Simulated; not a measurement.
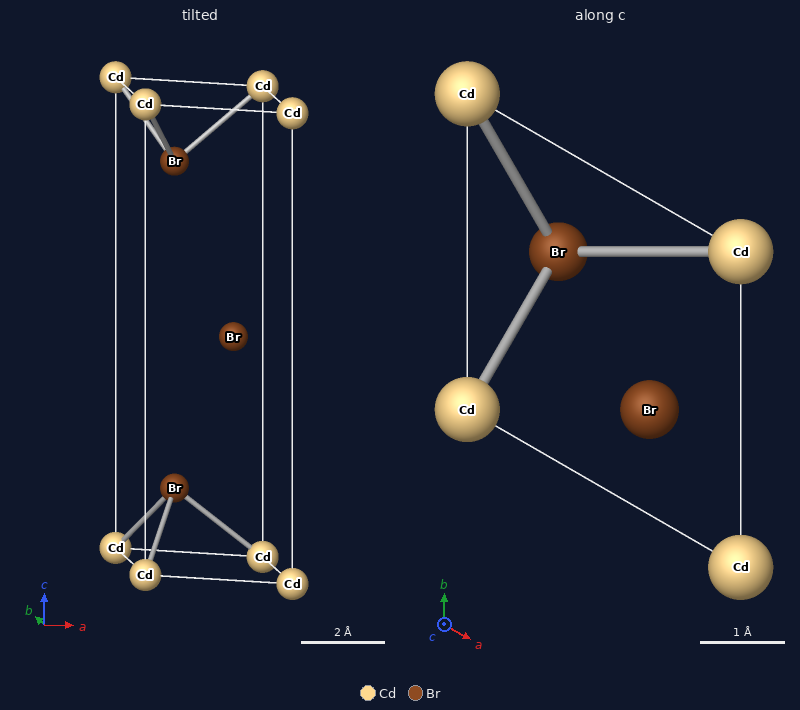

Structure drawing (ball-and-stick), viewed slightly off an axis and along the c axis. One conventional unit cell is framed, with atoms on its boundary repeated. Cell: a = 3.78 Å, b = 3.78 Å, c = 11.62 Å, α = 90.00°, β = 90.00°, γ = 120.00°.

The structure comes from a random cell made by a generator, so it need not be a real form of the compound. Earlier steps of the study, as a rule a relaxation of our own, may have changed the cell and positions, so they can lie some per cent off the listed ones. It went into a calculation with the program.

**Describe the arrangement of the atoms.**

The material is CdBr3. The atoms follow space group P-6m2 (No. 187); the Bravais lattice is primitive hexagonal. Counting shared atoms by their share gives 1 Cd, 3 Br, or 4 atoms. The neighbours of Cd are six Br in a trigonal prismatic arrangement at about 2.8 Å. Br takes two kinds of site: 1f with no bonds drawn; 2h with three Cd in a trigonal pyramidal arrangement at about 2.8 Å. The bonds build CdBr2 layers parallel to (001); some Br atoms get no bond from the drawing's distance rule.

Level of theory and settings: unnamed code, DFT PBE, scalar-relativistic, plane waves, PAW, a cutoff energy of 420 eV, a 12×12×4 k-point mesh, Gaussian smearing of 0.1 eV, no spin polarisation.

**Is it conducting or gapped at this level?**

A metal: bands cross the Fermi level.

**Predict the Bader charges.**

Cd +0.95 e; Br -0.45 to -0.05 e.

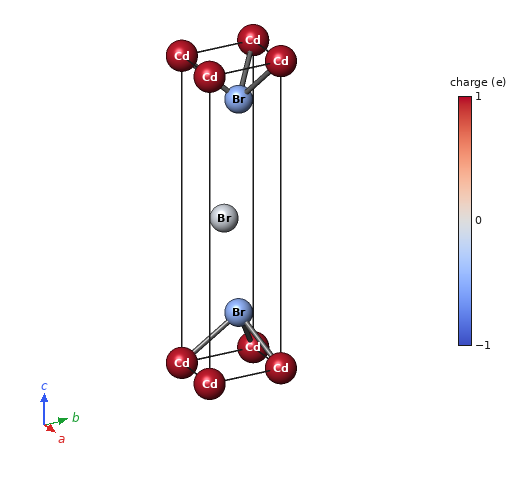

The atoms coloured by those charges. The run's cell of 4 atoms is drawn.

**Is this an equilibrium geometry for the method given?**

Yes. The largest force is 0.01 eV/Å. The pressure is 0.0 GPa, close to zero.

The PBE single point behind this (4 atoms in its input) took 76 s of wall time on one thread of Intel Xeon 6975P-C (Granite Rapids), with a peak memory of 0.68 GiB. The command was `dft run input.yaml --threads 1 --pin off --max-ram 2560MiB --backend cpu --events-out ev --progress --plain --runs-dir out`. The host was shared, and the program was a development build.
